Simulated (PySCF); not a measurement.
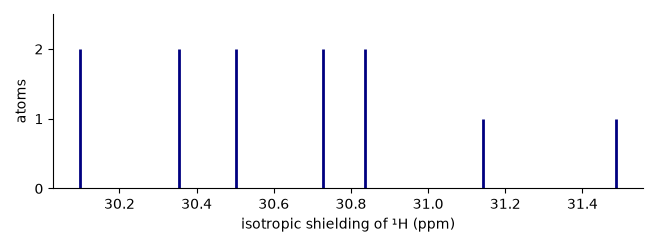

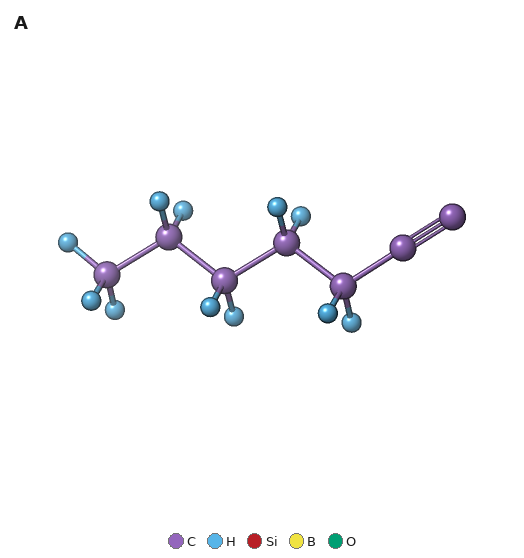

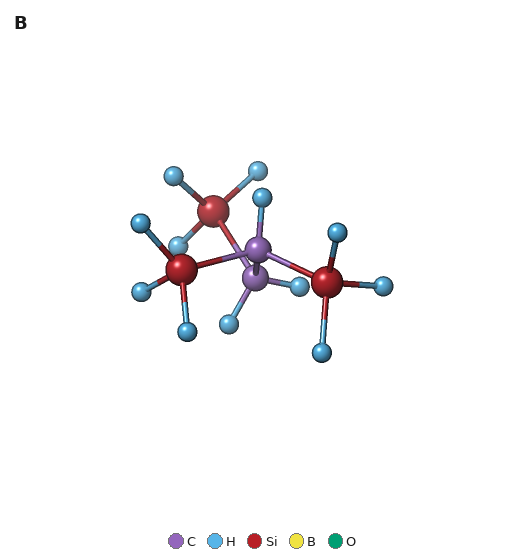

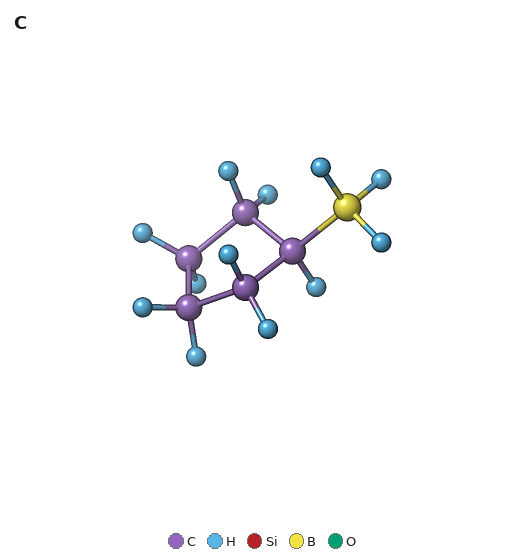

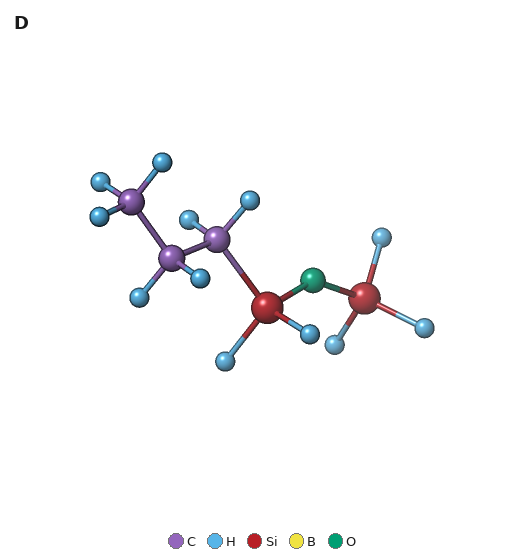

The sticks are computed shieldings of one of the molecules, for one fixed geometry (GFN2-xTB) with near-equal lines merged to their mean. Low shielding means a high chemical shift. Method: GIAO PBE0/pcSseg-1 NMR shielding, non-relativistic, gas phase (PySCF 2.14.0).

> Which molecule gives this pattern?

C, `[BH3-]C1CCCC1`. Its 12 H atoms give lines at 30.10 (2 atoms), 30.35 (2 atoms), 30.50 (2 atoms), 30.73 (2 atoms), 30.84 (2 atoms), 31.14, 31.49 ppm.

The geometry is semi-empirical. Around B such bond lengths and angles can be off by a tenth of an ångström or more and by several degrees, and values that hang on the shape move with them.

Run times: 4 timed runs behind this (PBE0/pcSseg-1 NMR shielding; inputs of 17 to 18 atoms) needed 17 to 29 s of wall time each, on one thread of Arm Neoverse V1 or Arm Neoverse V2. The hosts were shared, so the times are rough.
